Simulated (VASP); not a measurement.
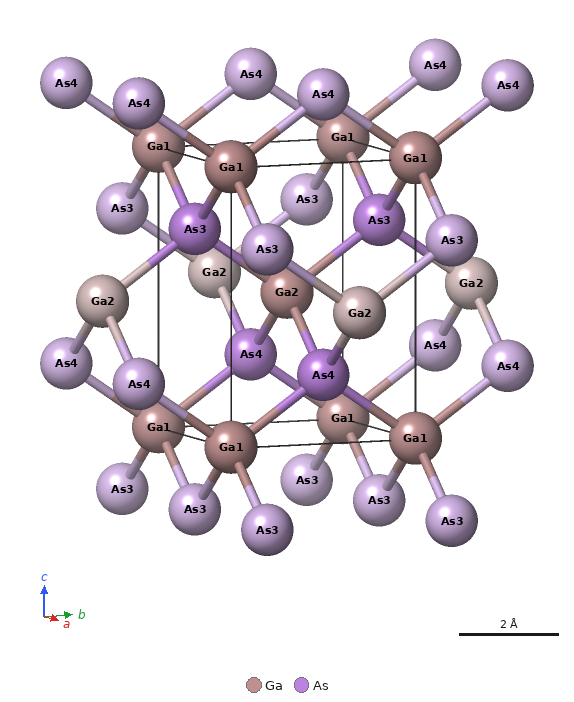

Fig. 1: The structure (ball-and-stick view of the cell of the calculation, set on other vectors, seen slightly off an axis; neighbours outside the cell are drawn fainter; atoms are numbered from 1 in the order of the input). An atom can appear more than once, as a periodic image.

# Potential calculation, with input and output: GaAs (part 1 of 2)

System: GaAs (Imm2, 4 atoms in the cell).
Method: Kohn-Sham DFT of a periodic cell, LDA, VASP PAW LDA potentials, recommended, no spin polarisation (VASP 6.6.1).

The structure was built on a prototype by a generator; it need not be a known phase.

### INCAR
```
SYSTEM = GaAs
ALGO = Normal
EDIFF = 1E-6
ENCUT = 220
ISIF = 2
ISMEAR = 0
LASPH = .TRUE.
LCHARG = .TRUE.
LREAL = .FALSE.
LVHAR = .TRUE.
LWAVE = .FALSE.
NELM = 100
PREC = Accurate
SIGMA = 0.02
```

### KPOINTS
```
k-points
0
G
  3 2 3
  0 0 0
```

### POSCAR
```
GaAs                                    
1.0
    4.0393603286      0.0000000000      0.0000000000
    0.0000000000      5.7125181600      0.0000000000
    0.0000000000      0.0000000000      3.8181153733
  Ga              As            
     2     2
Direct
     1.0000000000000000    0.9959436507226513    0.0000000000000000
     0.5000000000000000    0.4959436507226512    0.5000000000000000
     0.0000000000000000    0.2540563492773488    0.5000000000000000
     0.5000000000000000    0.7540563492773487    0.0000000000000000
```

Hardware: 1 thread of AMD EPYC (Zen 3), 1656 GiB of memory available, shared host.

Command:
```bash
cat potpaw_LDA.64/Ga_d/POTCAR potpaw_LDA.64/As/POTCAR > POTCAR
mpirun -np 1 vasp_std > vasp.out
```

### OSZICAR
```
N       E                     dE             d eps       ncg     rms          rms(c)
DAV:   1     0.153518016868E+03    0.15352E+03   -0.12046E+04   358   0.135E+03
DAV:   2    -0.627921098930E+01   -0.15980E+03   -0.15661E+03   406   0.296E+02
DAV:   3    -0.187616150792E+02   -0.12482E+02   -0.12441E+02   412   0.820E+01
DAV:   4    -0.190377507548E+02   -0.27614E+00   -0.27526E+00   452   0.123E+01
DAV:   5    -0.190425003943E+02   -0.47496E-02   -0.47493E-02   400   0.132E+00    0.455E+00
DAV:   6    -0.185494279797E+02    0.49307E+00   -0.94531E-01   500   0.147E+01    0.249E+00
DAV:   7    -0.184597739037E+02    0.89654E-01   -0.32105E-01   412   0.410E+00    0.832E-01
DAV:   8    -0.184538754321E+02    0.58985E-02   -0.62047E-02   388   0.302E+00    0.189E-01
DAV:   9    -0.184536039707E+02    0.27146E-03   -0.61487E-03   424   0.125E+00    0.660E-02
DAV:  10    -0.184535540483E+02    0.49922E-04   -0.64998E-04   370   0.285E-01    0.265E-02
DAV:  11    -0.184535717053E+02   -0.17657E-04   -0.11909E-04   522   0.111E-01    0.121E-02
DAV:  12    -0.184535677627E+02    0.39426E-05   -0.26925E-05   384   0.557E-02    0.881E-03
DAV:  13    -0.184535677636E+02   -0.92314E-09   -0.41755E-06   342   0.983E-03
   1 F= -.18453568E+02 E0= -.18453566E+02  d E =-.329340E-05
```

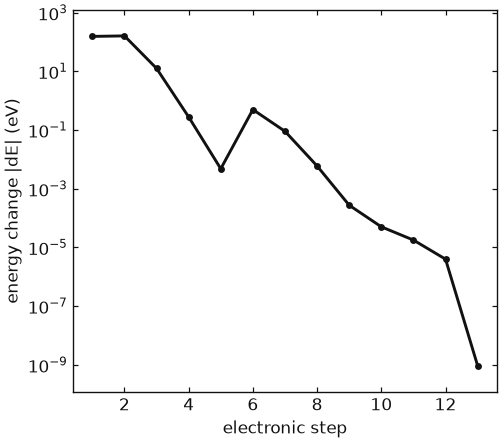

Fig. 2: Convergence of the self-consistent field: energy change |dE| against the electronic step. It takes 13 electronic steps. The density is held fixed in the first few steps, and dE rises again when its update begins.

### Parts of OUTCAR
```
SYSTEM = GaAs
   EDIFF = 1E-6
   ENCUT = 220
   ISIF = 2
   ISMEAR = 0
   LASPH = .TRUE.
   LREAL = .FALSE.
   NELM = 100
   PREC = Accurate

 ion  position               nearest neighbor table
   1  0.000  0.996  0.000-   3 2.41   3 2.41   4 2.45   4 2.45
   2  0.500  0.496  0.500-   4 2.41   4 2.41   3 2.45   3 2.45
   3  0.000  0.254  0.500-   1 2.41   1 2.41   2 2.45   2 2.45
   4  0.500  0.754  0.000-   2 2.41   2 2.41   1 2.45   1 2.45

  LATTYP: Found a simple orthorhombic cell.
 ALAT       =     3.8181153733
 B/A-ratio  =     1.0579461157
 C/A-ratio  =     1.4961617451

  Lattice vectors:

 A1 = (   0.0000000000,   0.0000000000,   3.8181153733)
 A2 = (   4.0393603286,   0.0000000000,   0.0000000000)
 A3 = (   0.0000000000,   5.7125181600,   0.0000000000)

Analysis of symmetry for initial positions (statically):
=====================================================================
 Subroutine PRICEL returns following result:

  LATTYP: Found a body centered orthorhombic cell.
 ALAT       =     3.8181153733
 B/A-ratio  =     1.0579461157
 C/A-ratio  =     1.4961617451

  Lattice vectors:

 A1 = (  -2.0196801643,  -2.8562590800,  -1.9090576867)
 A2 = (   2.0196801643,  -2.8562590800,   1.9090576867)
 A3 = (  -2.0196801643,   2.8562590800,   1.9090576866)

   2 primitive cells build up your supercell.

 Routine SETGRP: Setting up the symmetry group for a
 simple orthorhombic supercell.

 Subroutine GETGRP returns: Found  4 space group operations
 (whereof  4 operations were pure point group operations)
 out of a pool of  8 trial point group operations.

The static configuration has the point symmetry C_2v.

Analysis of symmetry for dynamics (positions and initial velocities):
=====================================================================
 Subroutine PRICEL returns following result:

  LATTYP: Found a body centered orthorhombic cell.
 ALAT       =     3.8181153733
 B/A-ratio  =     1.0579461157
 C/A-ratio  =     1.4961617451

  Lattice vectors:

 A1 = (  -2.0196801643,  -2.8562590800,  -1.9090576867)
 A2 = (   2.0196801643,  -2.8562590800,   1.9090576867)
 A3 = (  -2.0196801643,   2.8562590800,   1.9090576866)

   2 primitive cells build up your supercell.

 Routine SETGRP: Setting up the symmetry group for a
 simple orthorhombic supercell.

 Subroutine GETGRP returns: Found  4 space group operations
 (whereof  4 operations were pure point group operations)
 out of a pool of  8 trial point group operations.

The dynamic configuration has the point symmetry C_2v.

 Subroutine INISYM returns: Found  4 space group operations
 (whereof  4 operations are pure point group operations),
 and found     2 'primitive' translations

----------------------------------------------------------------------------------------

                                     Primitive cell

  volume of cell :      44.0514

  direct lattice vectors                    reciprocal lattice vectors
    -2.019680164 -2.856259080 -1.909057687    -0.247563950 -0.175054148  0.000000000
     2.019680164 -2.856259080  1.909057687    -0.000000000 -0.175054148  0.261909320
    -2.019680164  2.856259080  1.909057687    -0.247563950  0.000000000  0.261909320

  length of vectors
     3.985200766  3.985200766  3.985200766     0.303202679  0.315024517  0.360394785

  position of ions in fractional coordinates (direct lattice)
     0.004056349  0.004056349  0.000000000
     0.745943651  0.245943651  0.500000000

  ion indices of the primitive-cell ions
   primitive index   ion index
                 1           1
                 2           4

----------------------------------------------------------------------------------------

 KPOINTS: k-points

Automatic generation of k-mesh.
 Grid dimensions read from file:
 generate k-points for:    3    2    3

 Generating k-lattice:

  Cartesian coordinates                     Fractional coordinates (reciprocal lattice)
     0.082521317  0.000000000  0.000000000     0.333333333  0.000000000  0.000000000
     0.000000000  0.087527074  0.000000000     0.000000000  0.500000000  0.000000000
     0.000000000  0.000000000  0.087303107     0.000000000  0.000000000  0.333333333

  Length of vectors
     0.082521317  0.087527074  0.087303107

  Shift w.r.t. Gamma in fractional coordinates (k-lattice)
     0.000000000  0.000000000  0.000000000

 Subroutine IBZKPT returns following result:
 ===========================================

 Found      8 irreducible k-points:

 Following reciprocal coordinates:
            Coordinates               Weight
  0.000000  0.000000  0.000000      1.000000
  0.333333  0.000000  0.000000      2.000000
  0.000000  0.500000  0.000000      1.000000
  0.333333  0.500000  0.000000      2.000000
  0.000000  0.000000  0.333333      2.000000
  0.333333  0.000000  0.333333      4.000000
  0.000000  0.500000  0.333333      2.000000
  0.333333  0.500000  0.333333      4.000000
   k-points           NKPTS =      8   k-points in BZ     NKDIM =      8   number of bands    NBANDS=     22
   number of dos      NEDOS =    301   number of ions     NIONS =      4
   total plane-waves  NPLWV =  10080
   dimension x,y,z NGX =    20 NGY =   28 NGZ =   18
   dimension x,y,z NGXF=    40 NGYF=   56 NGZF=   36
   ions per type =               2   2
   NGX,Y,Z   is equivalent  to a cutoff of   8.23,  8.15,  7.84 a.u.
   NGXF,Y,Z  is equivalent  to a cutoff of  16.46, 16.30, 15.67 a.u.
 SYSTEM =  GaAs
   PREC   = accura    normal or accurate (medium, high low for compatibility)
   ISTART =      0    job   : 0-new  1-cont  2-samecut
   ICHARG =      2    charge: 1-file 2-atom 10-const
   ISPIN  =      1    spin polarized calculation?
   LNONCOLLINEAR =      F non collinear calculations
   LSORBIT =      F    spin-orbit coupling
   LASPH  =      T    aspherical Exc in radial PAW
   ENCUT  =  220.0 eV  16.17 Ry    4.02 a.u.   4.89  6.91  4.62*2*pi/ulx,y,z
   NELM   =    100;   NELMIN=  2; NELMDL= -5     # of ELM steps
   EDIFF  = 0.1E-05   stopping-criterion for ELM
   LREAL  =      F    real-space projection
   EDIFFG = 0.1E-04   stopping-criterion for IOM
   NSW    =      0    number of steps for IOM
   IBRION =     -1    ionic relax: 0-MD 1-quasi-New 2-CG
   NFREE  =      0    steps in history (QN), initial steepest desc. (CG)
   ISIF   =      2    stress and relaxation
   ISYM   =      2    0-nonsym 1-usesym 2-fastsym
   POTIM  = 0.5000    time-step for ionic-motion
   TEBEG  =    0.0;   TEEND  =   0.0 temperature during run
   PSTRESS=    0.0 pullay stress
   NELECT =      36.0000    total number of electrons
   NUPDOWN=      -1.0000    fix difference up-down
   EMIN   =  10.00;   EMAX   =-10.00  energy-range for DOS
   EFERMI =   0.00;   METHOD = LEGACY
   ISMEAR =     0;   SIGMA  =   0.02  broadening in eV -4-tet -1-fermi 0-gaus
   EFERMI_NEDOS =   21; number of points for ismear=-14 and -15
   IALGO  =     38    algorithm
   IMIX   =      4    mixing-type and parameters
     AMIX     =   0.40;   BMIX     =  1.00
     AMIX_MAG =   1.60;   BMIX_MAG =  1.00
  volume/ion in A,a.u.               =      22.03       148.64
  Fermi-wavevector in a.u.,A,eV,Ry     =   1.214822  2.295680 20.079370  1.475792
  Thomas-Fermi vector in A             =   2.350229
   LORBIT       =      0    0 simple, 1 ext, 2 COOP (PROOUT), +10 PAW based schemes
   GGA     = CA    functional components
   LHFCALC =     F    Hartree Fock is set to
   AEXX    =    0.0000 exact exchange contribution
   IVDW    =     0    specifies the selected vdW correction
   LEPSILON=     F    determine dielectric tensor
   LRPA    =     F    only Hartree local field effects (RPA)
 non-spin polarized calculation
 Gauss-broadening in eV      SIGMA  =   0.02
  energy-cutoff  :      220.00
  volume of cell :       88.10
 maximum number of plane-waves:       665
 NGX is ok and might be reduce to    20
   NGX =  9   NGY = 13   NGZ =  9

 number of electron      36.0000023 magnetization
```

Run time: the VASP run behind this (4 atoms in its input) took 6.3 s (wall time) on one MPI rank of AMD EPYC 7R13 (Zen 3). The machine was shared with other jobs.
